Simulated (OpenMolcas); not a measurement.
Single-point calculation of C5H3CuN4 (charge −1) (part 1 of 4)

C5H3CuN4, charge −1, multiplicity 2, computed with CASPT2/ANO-RCC-VDZ, DKH2 (OpenMolcas 26.06).

The geometry comes from this level: GFN1-xTB.

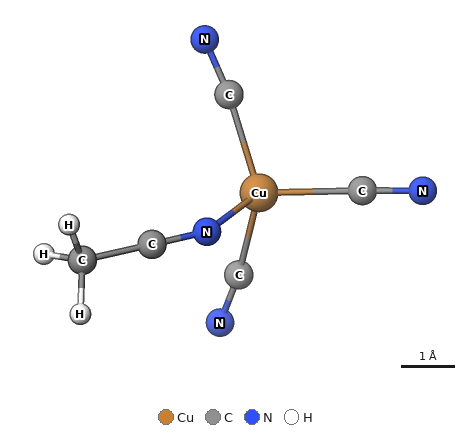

Figure 1. The input geometry (ball-and-stick view, seen at a tilt). Sticks mark near contacts.

The input:
```
* C5H3CuN4 CASPT2

&GATEWAY
  Coord
  13
  angstrom
  Cu       0.125210       1.568780       0.294510
  C        2.071740       1.365230       0.540150
  N        3.188560       1.115020       0.720970
  C       -0.086420       3.184520      -0.823370
  N       -0.228050       4.099250      -1.516120
  C       -1.547910       1.458620       1.333810
  N       -2.495770       1.262390       1.970400
  N       -0.147670      -0.253220      -0.726340
  C       -0.161580      -1.391780      -0.567110
  C       -0.176880      -2.826210      -0.349960
  H       -0.102920      -3.038270       0.718060
  H        0.666560      -3.290940      -0.862520
  H       -1.104870      -3.253380      -0.732470
  Basis=ANO-RCC-VDZ
  Group=NoSym
  RICD

&SEWARD

&RASSCF
  FileOrb=$CurrDir/step2.RasOrb
  Spin=2
  Nactel=15 0 0
  Inactive=38
  Ras2=8
  OrbListing=Few
  OrbAppear=Compact

&CASPT2
  IPEA=0
  Imaginary=0.1
```

Hardware: 1 thread of Arm Neoverse V1, 24 GiB of memory available, shared host.

Launched with:
```bash
export MOLCAS_MEM=1860
pymolcas step7.input > step7.log
```

Output:
```
--- Start Module: gateway ---

                                              &GATEWAY

                       available to each process: 1.9 GB of memory, 1 thread

++    Symmetry information:
      ---------------------

                    Character Table for C1

                             E
                    a        1  x, y, xy, Rz, z, xz, Ry, yz, Rx, I
--

++    Basis set information:
      ----------------------

      Basis set label: CU.ANO-RCC...5S4P2D.

      Electronic valence basis set:
      ------------------
      Associated Effective Charge  29.000000 au
      Associated Actual Charge     29.000000 au
      Nuclear Model: Point charge

      Shell  nPrim  nBasis  Cartesian Spherical Contaminant
         s      21       5        X
         p      15       4        X
         d      10       2                 X

      Basis set label: C.ANO-RCC...3S2P.

      Electronic valence basis set:
      ------------------
      Associated Effective Charge   6.000000 au
      Associated Actual Charge      6.000000 au
      Nuclear Model: Point charge

      Shell  nPrim  nBasis  Cartesian Spherical Contaminant
         s      14       3        X
         p       9       2        X

      Basis set label: N.ANO-RCC...3S2P.

      Electronic valence basis set:
      ------------------
      Associated Effective Charge   7.000000 au
      Associated Actual Charge      7.000000 au
      Nuclear Model: Point charge

      Shell  nPrim  nBasis  Cartesian Spherical Contaminant
         s      14       3        X
         p       9       2        X

      Basis set label: C.ANO-RCC...3S2P.

      Electronic valence basis set:
      ------------------
      Associated Effective Charge   6.000000 au
      Associated Actual Charge      6.000000 au
      Nuclear Model: Point charge

      Shell  nPrim  nBasis  Cartesian Spherical Contaminant
         s      14       3        X
         p       9       2        X

      Basis set label: N.ANO-RCC...3S2P.

      Electronic valence basis set:
      ------------------
      Associated Effective Charge   7.000000 au
      Associated Actual Charge      7.000000 au
      Nuclear Model: Point charge

      Shell  nPrim  nBasis  Cartesian Spherical Contaminant
         s      14       3        X
         p       9       2        X

      Basis set label: C.ANO-RCC...3S2P.

      Electronic valence basis set:
      ------------------
      Associated Effective Charge   6.000000 au
      Associated Actual Charge      6.000000 au
      Nuclear Model: Point charge

      Shell  nPrim  nBasis  Cartesian Spherical Contaminant
         s      14       3        X
         p       9       2        X

      Basis set label: N.ANO-RCC...3S2P.

      Electronic valence basis set:
      ------------------
      Associated Effective Charge   7.000000 au
      Associated Actual Charge      7.000000 au
      Nuclear Model: Point charge

      Shell  nPrim  nBasis  Cartesian Spherical Contaminant
         s      14       3        X
         p       9       2        X

      Basis set label: C.ANO-RCC...3S2P.

      Electronic valence basis set:
      ------------------
      Associated Effective Charge   6.000000 au
      Associated Actual Charge      6.000000 au
      Nuclear Model: Point charge

      Shell  nPrim  nBasis  Cartesian Spherical Contaminant
         s      14       3        X
         p       9       2        X

      Basis set label: H.ANO-RCC...2S.

      Electronic valence basis set:
      ------------------
      Associated Effective Charge   1.000000 au
      Associated Actual Charge      1.000000 au
      Nuclear Model: Point charge

      Shell  nPrim  nBasis  Cartesian Spherical Contaminant
         s       8       2        X
--

++    Molecular structure info:
      -------------------------

                    ************************************************
                    **** Cartesian Coordinates / bohr, angstrom ****
                    ************************************************

     Center  Label                x              y              z                     x              y              z
        1      CU1              0.236613       2.964565       0.556543              0.125210       1.568780       0.294510
        2      C2               3.915021       2.579911       1.020736              2.071740       1.365230       0.540150
        3      N3               6.025505       2.107082       1.362436              3.188560       1.115020       0.720970
        4      C4              -0.163310       6.017871      -1.555944             -0.086420       3.184520      -0.823370
        5      N5              -0.430952       7.746460      -2.865052             -0.228050       4.099250      -1.516120
        6      C6              -2.925126       2.756392       2.520536             -1.547910       1.458620       1.333810
        7      N7              -4.716322       2.385571       3.723516             -2.495770       1.262390       1.970400
        8      N8              -0.279056      -0.478516      -1.372584             -0.147670      -0.253220      -0.726340
        9      C9              -0.305342      -2.630083      -1.071683             -0.161580      -1.391780      -0.567110
       10      C10             -0.334255      -5.340763      -0.661329             -0.176880      -2.826210      -0.349960
       11      H11             -0.194491      -5.741498       1.356937             -0.102920      -3.038270       0.718060
       12      H12              1.259616      -6.218975      -1.629927              0.666560      -3.290940      -0.862520
       13      H13             -2.087902      -6.147997      -1.384168             -1.104870      -3.253380      -0.732470

                    ***************************************
                    *    InterNuclear Distances / bohr    *
                    ***************************************

               1 CU1           2 C2            3 N3            4 C4            5 N5            6 C6
    1 CU1      0.000000
    2 C2       3.727482        0.000000
    3 N3       5.907285        2.189627        0.000000
    4 C4       3.734330        5.923819        7.881157        0.000000
    5 N5       5.917726        7.789740        9.558246        2.184815        0.000000
    6 C6       3.727894        7.004867        9.048569        5.906145        7.754110        0.000000
    7 N7       5.907327        9.046705       11.001777        7.861057        9.513819        2.189304
    8 N8       3.980233        5.715963        7.342557        6.500005        8.360668        5.711628
    9 C9       5.851916        7.023796        8.273167        8.662666       10.531125        6.984369
   10 C10      8.413535        9.144548       10.000628       11.395092       13.271818        9.077488
   11 H11      8.753400        9.286924       10.014419       12.114809       14.135279        9.001360
   12 H12      9.495504        9.565437       10.049436       12.319521       14.121506       10.737580
   13 H13      9.602526       10.862551       11.896115       12.318356       14.071050        9.758883

               7 N7            8 N8            9 C9           10 C10          11 H11          12 H12
    7 N7       0.000000
    8 N8       7.339112        0.000000
    9 C9       8.222376        2.172665        0.000000
   10 C10      9.905838        4.914303        2.741717        0.000000
   11 H11      9.596714        5.929284        3.948593        2.062406        0.000000
   12 H12     11.764753        5.948664        3.954855        2.061520        3.356153        0.000000
   13 H13     10.286828        5.951056        3.956120        2.061408        3.356173        3.357277

              13 H13
   13 H13      0.000000

                    *******************************************
                    *    InterNuclear Distances / angstrom    *
                    *******************************************

               1 CU1           2 C2            3 N3            4 C4            5 N5            6 C6
    1 CU1      0.000000
    2 C2       1.972499        0.000000
    3 N3       3.126001        1.158701        0.000000
    4 C4       1.976122        3.134750        4.170529        0.000000
    5 N5       3.131526        4.122153        5.058006        1.156154        0.000000
    6 C6       1.972716        3.706816        4.788296        3.125397        4.103298        0.000000
    7 N7       3.126023        4.787310        5.821890        4.159892        5.034496        1.158530
    8 N8       2.106248        3.024758        3.885514        3.439654        4.424275        3.022464
    9 C9       3.096700        3.716833        4.377971        4.584086        5.572831        3.695969
   10 C10      4.452251        4.839086        5.292105        6.030023        7.023143        4.803600
   11 H11      4.632100        4.914429        5.299403        6.410881        7.480067        4.763314
   12 H12      5.024804        5.061811        5.317933        6.519210        7.472779        5.682083
   13 H13      5.081438        5.748215        6.295153        6.518593        7.446079        5.164179

               7 N7            8 N8            9 C9           10 C10          11 H11          12 H12
    7 N7       0.000000
    8 N8       3.883691        0.000000
    9 C9       4.351094        1.149725        0.000000
   10 C10      5.241943        2.600537        1.450854        0.000000
   11 H11      5.078362        3.137642        2.089505        1.091378        0.000000
   12 H12      6.225639        3.147897        2.092819        1.090909        1.776000        0.000000
   13 H13      5.443555        3.149163        2.093489        1.090850        1.776011        1.776594

              13 H13
   13 H13      0.000000

                    **************************************
                    *    Valence Bond Angles / degree    *
                    **************************************
                          Atom centers                 Phi
                      8 N8       9 C9      10 C10      179.35
                      9 C9      10 C10     11 H11      109.75
                      9 C9      10 C10     12 H12      110.04
                      9 C9      10 C10     13 H13      110.10
                     11 H11     10 C10     12 H12      108.94
                     11 H11     10 C10     13 H13      108.95
                     12 H12     10 C10     13 H13      109.04

           ***************************************************************
           *              Valence Dihedral Angles / degree               *
           ***************************************************************
                    Atom centers                       Phi1     Phi2     Theta
           8 N8       9 C9      10 C10     11 H11       179.35   109.75     3.49
           8 N8       9 C9      10 C10     12 H12       179.35   110.04  -116.38
           8 N8       9 C9      10 C10     13 H13       179.35   110.10   123.40
--

            Nuclear Potential Energy            635.16186923 au

--- Stop Module: gateway /rc=_RC_ALL_IS_WELL_ ---
--- Module gateway spent 2 seconds ---

--- Start Module: seward ---

                                              &SEWARD

                       available to each process: 1.9 GB of memory, 1 thread

               SEWARD will generate:
                  Multipole Moment integrals up to order  2
                  Kinetic Energy integrals
                  Nuclear Attraction integrals (point charge)
                  One-Electron Hamiltonian integrals
                  Velocity integrals
                  Relativistic Douglas-Kroll-Hess integrals:
                    - Parametrization         : EXP
                    - DKH order of Hamiltonian: 2
                    - DKH order of Properties : 0
                         - multipole moment operators
                         - electric potential operators
                         - contact operators
                  Orbital angular momentum around (  0.1346   2.0531   0.2652 )
                  Velocity quadrupole around (  0.1346   2.0531   0.2652 )
                  Atomic mean-field integrals
                  RI decomposed two-electron repulsion integrals stored Cholesky style
                   - acCD auxiliary basis
                   - CD Threshold:   1.00E-04

                   Integrals are discarded if absolute value <: 1.00E-14
                   Integral cutoff threshold is set to       <: 1.00E-16

            Nuclear Potential Energy            635.16186923 au

      Basis set specifications :
      Symmetry species         a
      Basis functions          114

--- Stop Module: seward /rc=_RC_ALL_IS_WELL_ ---
--- Module seward spent 3 seconds ---

--- Start Module: rasscf ---

                                              &RASSCF

                       available to each process: 1.9 GB of memory, 1 thread

      Header of the ONEINT file:
      --------------------------

      OrdInt status: non-squared

      Cartesian coordinates in angstrom:
      -----------------------------------------------------
      No.  Label        X            Y            Z
      -----------------------------------------------------
       1   CU1        0.12521000   1.56878000   0.29451000
       2   C2         2.07174000   1.36523000   0.54015000
       3   N3         3.18856000   1.11502000   0.72097000
       4   C4        -0.08642000   3.18452000  -0.82337000
       5   N5        -0.22805000   4.09925000  -1.51612000
       6   C6        -1.54791000   1.45862000   1.33381000
       7   N7        -2.49577000   1.26239000   1.97040000
       8   N8        -0.14767000  -0.25322000  -0.72634000
       9   C9        -0.16158000  -1.39178000  -0.56711000
      10   C10       -0.17688000  -2.82621000  -0.34996000
      11   H11       -0.10292000  -3.03827000   0.71806000
      12   H12        0.66656000  -3.29094000  -0.86252000
      13   H13       -1.10487000  -3.25338000  -0.73247000
      -----------------------------------------------------
      Nuclear repulsion energy =  635.16186923

++    Wave function specifications:
      -----------------------------

      Number of closed shell electrons          76
      Number of electrons in active shells      15
      Max number of holes in RAS1 space          0
      Max nr of electrons in RAS3 space          0
      Number of inactive orbitals               38
      Number of active orbitals                  8
      Number of secondary orbitals              68
      Spin quantum number                      0.5
      State symmetry                             1
--

++    Orbital specifications:
      -----------------------

      Symmetry species                           1
                                                 a
      Frozen orbitals                            0
      Inactive orbitals                         38
      Active orbitals                            8
      RAS1 orbitals                              0
      RAS2 orbitals                              8
      RAS3 orbitals                              0
      Secondary orbitals                        68
      Deleted orbitals                           0
      Number of basis functions                114
--

++    CI expansion specifications:
      ----------------------------

      Number of CSFs                             8
      Number of determinants                     8
      Number of root(s) required                 1
      Root chosen for geometry opt.              1
      CI root used                               1

      highest root included in the CI            1
      max. size of the explicit Hamiltonian      8
--

++    Optimization specifications:
      ----------------------------

      RASSCF algorithm: LK RI/DF
      Maximum number of macro iterations       200
      Maximum number of SX iterations          100
      Threshold for RASSCF energy            1.000E-08
      Threshold for max MO rotation          1.000E-01
      Threshold for max BLB element          1.000E-04
      Level shift parameter                  5.000E-01
      Make Quasi-Newton update
--

      The MO-coefficients are taken from the file:
      step2.RasOrb
      Title: RASSCF average (pseudo-natural) orbitals

      Total molecular charge   -1.00

      ************************************************************************************************************************
      *                                            Wave function control section                                             *
      ************************************************************************************************************************

                                         RASSCF iterations: Energy and convergence statistics
                                         ----------------------------------------------------
```

The OpenMolcas run behind this (13 atoms in its input) took 23 s on one thread of Arm Neoverse V1. The machine was shared, so the time is rough.
